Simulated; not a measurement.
**Run report: Al, geometry relaxation**

System: Al (slab, 3 atoms in the cell).
Method: DFT, PBE, all-electron LAPW, no spin polarisation.

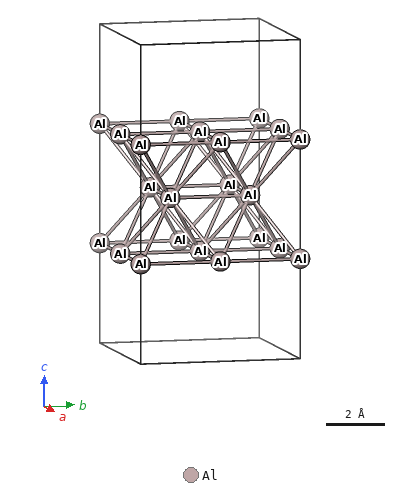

*The starting structure (ball-and-stick view of the 2 × 2 repeat of the cell, with the vacuum cut short, seen slightly off an axis).*

Near neighbours in the crystal (not all of them lie inside the picture): Al has 8 Al at 2.86 to 2.91 Å; Al has 12 Al at 2.86 to 2.91 Å.

**The input**
```yaml
crystal:
  lattice:
    - [2.8574853682, 0.0, 0.0]
    - [0.0, 2.8574853682, 0.0]
    - [0.0, 0.0, 20.0411]
  atoms:
    - { symbol: Al, position: [0.0, 0.0, 0.3957151183] }
    - { symbol: Al, position: [0.5, 0.5, 0.4999999941] }
    - { symbol: Al, position: [0.0, 0.0, 0.6042848875] }
kpoints:
  mp_grid: { grid: [14, 14, 1] }
scf:
  occupations: { method: tetrahedron }
hamiltonian:
  xc: pbe
  pseudopotentials: { kind: all_electron, lapw: { basis_error: 0.001 } }
output:
  forces: true
  stress: true
  eigenvalues: true
relax:
  f_tol: 0.01
  max_steps: 12
efield:
  axis: 3
  amplitude: 0
  dipole_correction: true
```

Launched with:
```bash
dft run input.yaml --threads 1 --pin off --max-ram 3584MiB --backend cpu --events-out ev --progress --plain --runs-dir out
```

**The program's output**
```
Warning: relax: with tetrahedron occupations the Hellmann–Feynman forces and the energy need not agree along the walk (scf.occupations.method in the input reference, under Limitations); prefer a smearing scheme for the relaxation and re-run the relaxed geometry with tetrahedron occupations for the final energies/DOS
Warning: output.forces, output.stress, relax.cell or npt_langevin: where a Kohn–Sham band that disperses or a degenerate level is filled in part under the method tetrahedron, the forces or the stress that this run publishes need not agree with its energy (scf.occupations.method in the input reference, under Limitations); prefer a smearing scheme for the forces or the stress
The last accepted step is kept in [file] (removed where the run ends without a failure and the disk answers)
LAPW: plane waves up to 6.161 Å⁻¹, error target 1.0e-3 eV per atom; small_component_spin mean_spin; Al in spheres of 1.386 Å, 11 of its electrons in bands, Dirac shells [] (how accurate: hamiltonian.pseudopotentials.lapw.basis_error, Limitations)
Engine: dft, x86_64-unknown-linux-gnu
Pseudopotentials: kind: all_electron
Pseudopotential: Al, LAPW, valence charge 11, lapw/all_electron/scalar/gaussian/Al, Koelling and Harmon's equation, gaussian nucleus
Functional definition: PBE
  parameter kappa = 0.804
  parameter beta = 0.06672455060314922
  exchange = pbe_x(kappa = kappa, mu = beta*pi^2/3)
  correlation = pbe_c(beta = beta)
davidson cushion auto → on  (no smearing: the cushion is to keep the highest requested band from converging to the state above it; pin scf.eigensolver.cushion to override)
Crystal: 3 atoms, lattice volume = 163.640 Å³
Basis set: ecut = 144.6303832389123 eV, 611 PW (Γ), exchange–correlation at level 2
Bands: 21, of which v1, the nominal top of the filled ones, is band 17 counted from 1 (16 counted from 0)
Symmetry: 8 space group operations
k-points: 36 of 196
Non-local potential: Al, projectors of the file, none
Initial density: superposition of atomic densities (neutral atoms: chi_scale 0, normalization atom)
Initial wavefunctions: plane waves of lowest kinetic energy (no species holds an atomic orbital)
Functional: x = pbe(κ = 0.804, μ = 0.2195149727645171), c = pbe(β = 0.06672455060314922)
iter 1 solved again at ethr=6.19e-3 eV; its pass at ethr=1.00e-1 eV (dr2=2.04e0 eV) is discarded
SCF iter   1: F=—  HF=-19822.041286 eV  |F-HF|=—  |Δ(HF+E_count)|=         —  Δρ=1.17e-2  dr2=2.06e0  ethr=6.19e-3  p=-0.000 e·Å  D=-4.53e-13 V/Å  ΔV_dip=0.00 eV  dr2_dipole=2.70e-14  V_vac-E_F(+/−)=6.32/6.32 eV  ⟨swp⟩=2.5  Hψ=5586  notcnv=0
efield: sawtooth ramp at fractional position 0.9500 (placed from the atoms, in the widest stretch of the axis that holds none; the zero of the levels goes with the place), width 0.1000; the density the first Hamiltonian is built on has a dipole p = -0.000 e·Å; the dipole correction subtracts the counter field D = -7.40e-13 V/Å, which shifts the + side's vacuum level by +0.00 eV against the − side's; the planar-averaged density in the ramp window peaks in size at 5.3e-6 e/Å³
preconditioner: auto → none  [metal: no gap  n_scr=12 (ndim 8)  ℏωp=8.7 eV  f_vac=0.577  sad-step TF]
SCF iter   2: F=—  HF=-19821.850295 eV  |F-HF|=—  |Δ(HF+E_count)|=   1.91e-1  Δρ=7.58e-3  dr2=1.14e0  ethr=6.19e-3  p=-0.000 e·Å  D=-6.19e-13 V/Å  ΔV_dip=0.00 eV  dr2_dipole=1.15e-14  V_vac-E_F(+/−)=6.35/6.35 eV  ⟨swp⟩=2.0  Hψ=2233  notcnv=0  defer=1  κ⁻¹=1.0e0(r=1)
SCF iter   3: F=—  HF=-19821.684012 eV  |F-HF|=—  |Δ(HF+E_count)|=   1.66e-1  Δρ=5.12e-3  dr2=3.66e-1  ethr=3.46e-3  p=-0.000 e·Å  D=-1.95e-9 V/Å  ΔV_dip=0.00 eV  dr2_dipole=2.05e-14  V_vac-E_F(+/−)=4.56/4.56 eV  ⟨swp⟩=4.0  Hψ=2629  notcnv=0  κ⁻¹=1.3e-2(r=2)
iter 4 solved again at ethr=2.10e-5 eV; its pass at ethr=1.11e-3 eV (dr2=6.93e-3 eV) is discarded
SCF iter   4: F=—  HF=-19821.621337 eV  |F-HF|=—  |Δ(HF+E_count)|=   6.27e-2  Δρ=1.10e-3  dr2=6.98e-3  ethr=2.10e-5  p=0.000 e·Å  D=1.24e-7 V/Å  ΔV_dip=-0.00 eV  dr2_dipole=4.00e-12  V_vac-E_F(+/−)=4.58/4.58 eV  ⟨swp⟩=2.9  Hψ=4136  notcnv=0  κ⁻¹=5.1e-3(r=3)
SCF iter   5: F=—  HF=-19821.619899 eV  |F-HF|=—  |Δ(HF+E_count)|=         —  Δρ=4.02e-4  dr2=1.03e-3  ethr=2.10e-5  p=-0.000 e·Å  D=-1.79e-6 V/Å  ΔV_dip=0.00 eV  dr2_dipole=8.19e-10  V_vac-E_F(+/−)=4.34/4.34 eV  ⟨swp⟩=3.9  Hψ=2609  notcnv=0  κ⁻¹=5.1e-3(r=3)
the basis was enlarged: its passes take 208.2 KiB over the memory plan, 1 of 1 planned eigensolver slots
SCF iter   6: F=—  HF=-19821.619741 eV  |F-HF|=—  |Δ(HF+E_count)|=   1.58e-4  Δρ=1.28e-4  dr2=5.33e-5  ethr=3.11e-6  p=0.000 e·Å  D=1.93e-5 V/Å  ΔV_dip=-0.00 eV  dr2_dipole=9.38e-8  V_vac-E_F(+/−)=4.32/4.32 eV  ⟨swp⟩=3.2  Hψ=2346  notcnv=0  κ⁻¹=5.0e-5(r=4)
SCF iter   7: F=—  HF=-19821.619734 eV  |F-HF|=—  |Δ(HF+E_count)|=   7.49e-6  Δρ=3.61e-5  dr2=6.22e-5  ethr=1.61e-7  p=-0.000 e·Å  D=-3.32e-4 V/Å  ΔV_dip=0.01 eV  dr2_dipole=2.77e-5  V_vac-E_F(+/−)=4.31/4.30 eV  ⟨swp⟩=3.8  Hψ=2482  notcnv=0  defer=1  κ⁻¹=2.2e-5(r=5)
SCF iter   8: F=—  HF=-19821.619731 eV  |F-HF|=—  |Δ(HF+E_count)|=   2.83e-6  Δρ=2.12e-5  dr2=1.29e-5  ethr=1.61e-7  p=0.000 e·Å  D=1.49e-4 V/Å  ΔV_dip=-0.00 eV  dr2_dipole=5.55e-6  V_vac-E_F(+/−)=4.31/4.31 eV  ⟨swp⟩=2.8  Hψ=2268  notcnv=0  κ⁻¹=5.0e-7(r=6)
SCF iter   9: F=-19821.619732 eV  HF=-19821.619732 eV  |F-HF|=5.86e-10  |Δ(HF+E_count)|=   1.21e-6  Δρ=2.61e-6  dr2=1.85e-8  ethr=3.91e-8  p=0.000 e·Å  D=6.99e-7 V/Å  ΔV_dip=-0.00 eV  dr2_dipole=3.25e-12  V_vac-E_F(+/−)=4.31/4.31 eV  ⟨swp⟩=2.5  Hψ=2256  notcnv=0
SCF 1 converged in 9 iterations: F = -19821.619732 eV  dr2 = 1.85e-8
relax step   1: F+E_penalty+E_count = -19821.61973209 eV  Δ(F+E_penalty+E_count) = +0.000e0 eV  max|allowed force component| = 1.879e-2 eV/Å  Δτ_max = 0.0000 Å  (9 SCF iters, dr2 threshold 2.50e-6 eV, accepted)
Initial density: handed on by an earlier stage of this run
Initial wavefunctions: those handed on with the density
iter 1 solved again at ethr=3.63e-6 eV; its pass at ethr=1.00e-1 eV (dr2=1.20e-3 eV) is discarded
SCF iter   1: F=—  HF=-19821.620701 eV  |F-HF|=—  |Δ(HF+E_count)|=         —  Δρ=3.14e-4  dr2=1.52e-3  ethr=3.63e-6  p=0.000 e·Å  D=1.34e-6 V/Å  ΔV_dip=-0.00 eV  dr2_dipole=2.48e-10  V_vac-E_F(+/−)=4.33/4.33 eV  ⟨swp⟩=4.5  Hψ=3890  notcnv=0
efield: sawtooth ramp at fractional position 0.9500 (handed on by an earlier solve), width 0.1000; the density the first Hamiltonian is built on has a dipole p = 0.000 e·Å; the dipole correction subtracts the counter field D = 1.34e-6 V/Å, which shifts the + side's vacuum level by -0.00 eV against the − side's; the planar-averaged density in the ramp window peaks in size at 1.8e-7 e/Å³
preconditioner: auto → none  [metal: no gap  n_scr=12 (ndim 8)  ℏωp=8.7 eV  f_vac=0.590]
SCF iter   2: F=—  HF=-19821.620315 eV  |F-HF|=—  |Δ(HF+E_count)|=   3.86e-4  Δρ=5.54e-4  dr2=6.69e-3  ethr=3.63e-6  p=-0.000 e·Å  D=-1.04e-5 V/Å  ΔV_dip=0.00 eV  dr2_dipole=3.03e-8  V_vac-E_F(+/−)=4.26/4.26 eV  ⟨swp⟩=4.1  Hψ=2677  notcnv=0  κ⁻¹=1.0e0(r=1)
iter 3 solved again at ethr=4.72e-8 eV; its pass at ethr=3.63e-6 eV (dr2=1.56e-5 eV) is discarded
SCF iter   3: F=—  HF=-19821.620073 eV  |F-HF|=—  |Δ(HF+E_count)|=   2.42e-4  Δρ=5.57e-5  dr2=1.56e-5  ethr=4.72e-8  p=0.000 e·Å  D=3.11e-5 V/Å  ΔV_dip=-0.00 eV  dr2_dipole=2.33e-7  V_vac-E_F(+/−)=4.32/4.32 eV  ⟨swp⟩=3.2  Hψ=4400  notcnv=0  defer=3  κ⁻¹=4.7e-4(r=2)
SCF iter   4: F=—  HF=-19821.620036 eV  |F-HF|=—  |Δ(HF+E_count)|=   3.77e-5  Δρ=5.11e-5  dr2=1.53e-4  ethr=4.72e-8  p=-0.000 e·Å  D=-5.24e-4 V/Å  ΔV_dip=0.01 eV  dr2_dipole=6.83e-5  V_vac-E_F(+/−)=4.33/4.32 eV  ⟨swp⟩=3.9  Hψ=2577  notcnv=0  κ⁻¹=4.6e-4(r=3)
SCF iter   5: F=—  HF=-19821.620025 eV  |F-HF|=—  |Δ(HF+E_count)|=   1.09e-5  Δρ=1.09e-5  dr2=1.69e-6  ethr=4.72e-8  p=0.000 e·Å  D=3.09e-5 V/Å  ΔV_dip=-0.00 eV  dr2_dipole=2.41e-7  V_vac-E_F(+/−)=4.32/4.32 eV  ⟨swp⟩=3.4  Hψ=2472  notcnv=0  κ⁻¹=2.8e-5(r=4)
SCF iter   6: F=-19821.620035 eV  HF=-19821.620035 eV  |F-HF|=7.63e-9  |Δ(HF+E_count)|=   1.01e-5  Δρ=3.46e-6  dr2=4.11e-8  ethr=5.11e-9  p=-0.000 e·Å  D=-1.52e-8 V/Å  ΔV_dip=0.00 eV  dr2_dipole=3.47e-12  V_vac-E_F(+/−)=4.32/4.32 eV  ⟨swp⟩=3.1  Hψ=2318  notcnv=0
SCF 2 converged in 6 iterations: F = -19821.620035 eV  dr2 = 4.11e-8
relax step   2: F+E_penalty+E_count = -19821.62003498 eV  Δ(F+E_penalty+E_count) = -3.029e-4 eV  max|allowed force component| = 6.584e-3 eV/Å  Δτ_max = 0.0098 Å  (6 SCF iters, accepted)
```

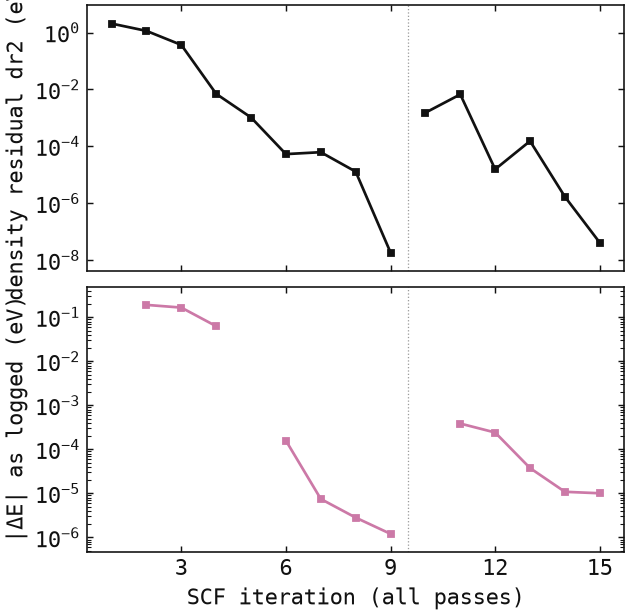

*Convergence of the self-consistent field: density residual dr2 and size of the energy change against the SCF iteration. The dotted lines part the SCF passes of the relaxation: geometry steps, rejected trials and re-solves on a re-selected basis.*

The passes take 9 and 6 iterations.

```
SCF converged after 6 iterations
Stability not checked: this state was not tested for a lower state beside it, because cold or Methfessel-Paxton smearing, or corrected tetrahedra, fill the levels in a way that the test cannot read (fill_not_monotonic; see scf.lower_state_search)
Free energy (F): -19821.620035 eV
Harris-Foulkes:  -19821.620035 eV  (|F-HF|=7.63e-9)
Internal energy: -19821.619963 eV  (E = F + TS)
E sigma→0 (E₀):  -19821.620035 eV
Entropy (-TS):   -0.000072 eV (-0.024 meV/atom)
Fermi energy:    0.048087 eV
Dipole field:    D = -0.000000 V/Å  (p = -0.000000 e·Å, saw-weighted, corrected)
Work function:   Φ+ = 4.3218 eV   Φ− = 4.3218 eV
Levels:          The Fermi level and band energies are counted from a zero that moves with the ramp; work functions are not
--- Per-component energies (eV) ---
  E_band       = -1824.460185
  E_kinetic    = 19858.816536
  E_xc         = -1518.141175
  E_efield     = 0.000000  (sawtooth field / dipole correction)
  E_electrostatic = -38162.295324  (all electrons and nuclei)
  E_smearing   = -0.000072  (= −TS)
  E_closure    = 0.000000  (closes the sum)
  E_atoms      = -19811.348770  (free atoms, spherical and without spin; not in F)
  Σ components = -19821.620035   (vs F -19821.620035, Δ=0.00e0)
  Basis errors (estimates in eV, not in F): energy 3.8e-4 per atom: plane waves 3.5e-4 (2.1e-4 summed), levels above the bands 0.0e0, relativity 4.4e-9, radial functions 2.4e-5, core shells 3.3e-11; eigenvalues (radial functions only) 4.8e-7; not estimated: angular momenta, meshes, grids; target (lapw.basis_error) 1.0e-3; muffin-tin radii Al 1.386 Å
--- Forces (eV/Å), atoms counted from 1 ---
  atom   1  Al    -0.00000000     0.00000000    -0.00656972
  atom   2  Al     0.00000000     0.00000000    -0.00001658
  atom   3  Al     0.00000000     0.00000000     0.00658268
  max |Σ_I F_I| component: 3.62e-6 eV/Å
--- Stress (GPa, compression-positive) ---
       -1.853658       0.000000      -0.000000
        0.000000      -1.853658       0.000000
       -0.000000       0.000000       0.028964
  P = ⅓ Tr σ = -1.2261 GPa (-12.261 kbar)
--- Band table (eV; the first three rows and the last of 36) ---
  k-point 0: bands = ["-103.5270", "-103.4223", "-103.4223", "-64.9915", "-64.9854", "-64.9854", "-64.9097", "-64.9092", "-64.8731", "-64.8731", "-64.8730", "-64.8730", "-10.1908", "-8.0488", "-4.8367", "-1.8467", "1.9254", "3.8060", "4.2865", "5.6848", "5.8513"]
  k-point 1: bands = ["-103.5269", "-103.4223", "-103.4223", "-64.9914", "-64.9860", "-64.9853", "-64.9096", "-64.9091", "-64.8736", "-64.8736", "-64.8730", "-64.8730", "-10.0987", "-7.9577", "-4.7462", "-1.7606", "2.0103", "3.8981", "4.3575", "4.4698", "5.7773"]
  k-point 2: bands = ["-103.5268", "-103.4222", "-103.4222", "-64.9912", "-64.9876", "-64.9852", "-64.9095", "-64.9091", "-64.8752", "-64.8752", "-64.8729", "-64.8729", "-9.8226", "-7.6847", "-4.4752", "-1.5032", "2.1715", "2.5718", "4.1678", "4.4650", "4.6589"]
  k-point 35: bands = ["-103.5251", "-103.4205", "-103.4205", "-64.9961", "-64.9961", "-64.9891", "-64.9078", "-64.9078", "-64.8836", "-64.8836", "-64.8835", "-64.8835", "-2.0326", "-2.0326", "-0.8148", "-0.4666", "-0.0456", "-0.0456", "1.4307", "1.4942", "2.9402"]
--- Relaxed structure (2 steps of the walk, 2 accepted, 0 SCFs on fresh bases) ---
  F+E_penalty+E_count = -19821.62003498 eV   max|allowed force component| = 6.584e-3 eV/Å
  atoms:
    - { symbol: Al, position: [7.020777945985113e-36, 0.0, 0.3962022853094783] }
    - { symbol: Al, position: [0.5, 0.5, 0.5000000823812056] }
    - { symbol: Al, position: [-9.829089124379158e-36, 0.0, 0.6037976322093161] }
```

**Trajectory as extended XYZ (Å, eV, eV/Å), 2 frames, from step=1 to step=2**
```
3
Lattice="2.8575 0.0000 0.0000 0.0000 2.8575 0.0000 0.0000 0.0000 20.0411" Properties=species:S:1:pos:R:3:forces:R:3 step=1 energy=-19821.61973
Al    0.0000    0.0000    7.9306    0.0000   0.0000   0.0188
Al    1.4287    1.4287   10.0206    0.0000   0.0000   0.0000
Al    0.0000    0.0000   12.1105    0.0000   0.0000  -0.0188
3
Lattice="2.8575 0.0000 0.0000 0.0000 2.8575 0.0000 0.0000 0.0000 20.0411" Properties=species:S:1:pos:R:3:forces:R:3 step=2 energy=-19821.62003
Al    0.0000    0.0000    7.9403    0.0000   0.0000  -0.0066
Al    1.4287    1.4287   10.0206    0.0000   0.0000   0.0000
Al    0.0000    0.0000   12.1008    0.0000   0.0000   0.0066
```

**Results in brief**

| quantity | value |
| --- | --- |
| outcome | converged |
| electrons in bands (core shells apart) | 33 |
| free energy | −19821.6200 eV |
| Fermi energy | 0.048 eV |
| final volume | 163.64 Å³ |
| largest force (length of the vector) at the end | 0.007 eV/Å |
| hardware | 1 thread of Intel Xeon (Sapphire Rapids), 64 GiB of memory available, shared host |
| wall time | 19 s |
| peak memory | 0.33 GiB |

**Remarks**

Settings chosen away from the usual ones: scf.occupations.width = null, scf.occupations.method = "tetrahedron". Notes on the run: forces and stress from tetrahedron occupations may miss the slope of the energy.
